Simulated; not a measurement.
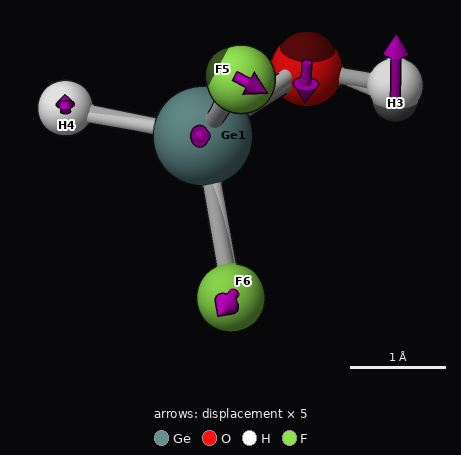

This is a relaxation of GeH$_{2}$OF$_{2}$. The starting structure is drawn faded, the final one solid; purple arrows show the displacements, magnified 5 times. The two geometries are superimposed by the best rigid fit.

Style: ball-and-stick. Shown at a tilt.

The run prepares the start of a later molecular dynamics calculation, from a guessed geometry.

Level of theory: RKS B3LYP-D4/def2-SVP. Settings: no spin polarisation; force threshold 0.02 eV/Å; at most 40 steps.

### What did the optimiser do to the structure, and how much energy did it gain?

The energy falls by 17.6 kJ/mol in 7 accepted moves (9 points after the start). The largest force component goes from 2.9 to 0.0013 eV/Å. The line search rejected the trial steps at points 3, 6 of the run, counted from 0. The forces were under the threshold at step 7 (counted from 0), but the run went on from there. The atom that moves furthest after the best rigid fit is an H atom (0.15 Å). By element the largest moves are H 0.15 Å, O 0.10 Å, F 0.09 Å, Ge 0.06 Å. Some distances before and after: F–Ge 1.679 → 1.732 Å, H–O 1.010 → 0.968 Å, Ge–H 1.550 → 1.520 Å, Ge–O 1.770 → 1.751 Å. Bond angles that change, for instance: F–Ge–F 109.5° → 103.5°, Ge–O–H 109.5° → 114.2°, H–Ge–F 109.5° → 111.7°. The run took 55 s on 1 thread of Arm Neoverse N1, on a shared host, peak memory 0.17 GiB.
